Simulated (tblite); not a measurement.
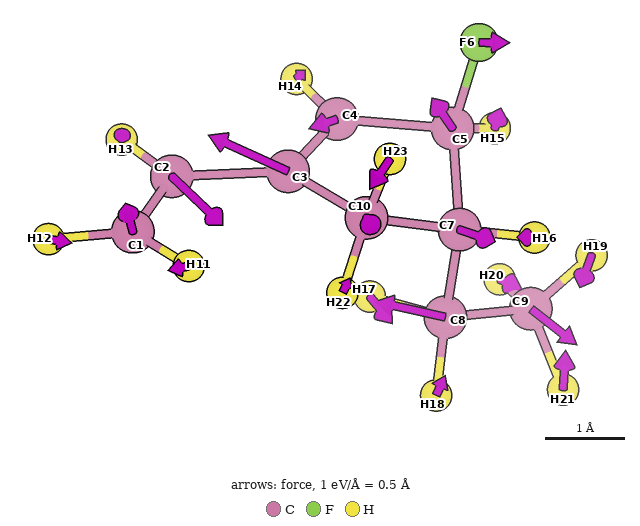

Starting geometry of C9H13F with the computed forces as purple arrows. The picture is a ball-and-stick view, seen at a tilt.

Method: GFN2-xTB geometry optimisation, gas phase in tblite. 

Question: Is this structure relaxed? If not, where do the atoms go?

Answer: It isn't relaxed: the largest force vector, on C2, is 2.57 eV/Å. The final displacements have little in common with the starting forces (cosine between the two patterns 0.11). After 184 geometry steps the energy has fallen by 91.5 kJ/mol. The atom that moves furthest after the best rigid fit is H22 (1.62 Å). Largest moves by element: H 1.62 Å, F 1.44 Å, C 0.89 Å. Among the contacts that change: C2–C3 1.490 → 1.445 Å, C10–H23 1.127 → 1.090 Å, C5–C7 1.504 → 1.539 Å, C3–C10 1.482 → 1.506 Å. Among the angles between lasting bonds that change: C1–C2–C3 116.5° → 124.8°, C4–C5–F6 104.2° → 111.7°, C5–C7–C8 106.7° → 113.9°. Among other motions, torsion angles change about C7–C10 by about 65°, C5–C7 by about 65°, C8–C9 by about 55°.

Run time: the GFN2-xTB geometry optimisation behind this (23 atoms in its input) took 2.8 s of wall time on one thread of Arm Neoverse N1, with a peak memory of 0.18 GiB. The host was shared, so the time is rough.
